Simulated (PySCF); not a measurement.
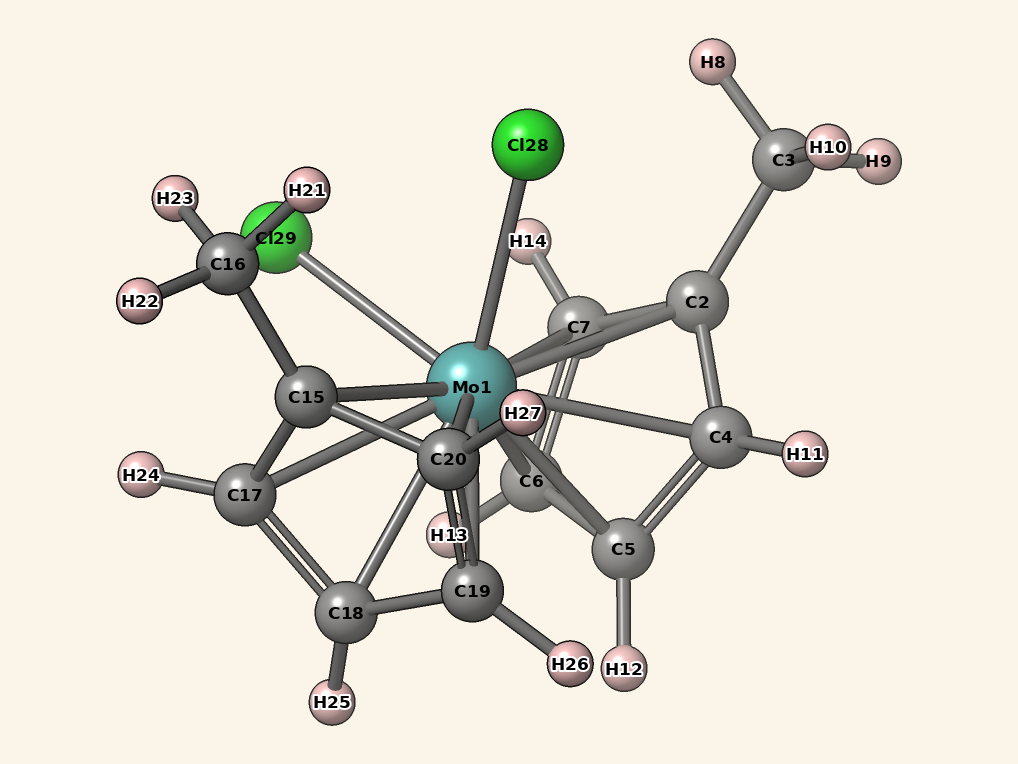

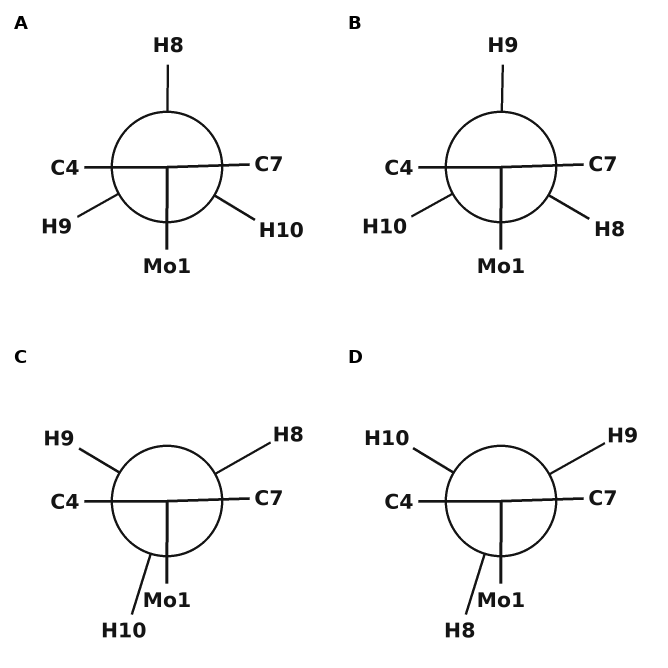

Distant atoms are faded towards the background colour. Bonds that would overlap in a projection are set slightly apart. Charge 0, singlet. Computed geometry: PBE0-D3(BJ)/def2-SVP optimisation. No frequency run is at hand to confirm it as a minimum.

**Which Newman projection shows the view along C2–C3, with C2 in front?**

B. The torsion angle Mo1–C2–C3–H8 is −59°, synclinal (gauche).

Cost: the PBE0-D3(BJ)/def2-SVP geometry optimisation behind this (29 atoms in its input) took 13 min of wall time on 2 threads of AMD EPYC 9R45, with a peak memory of 3.1 GiB. The host was shared with other jobs, which can slow a run.
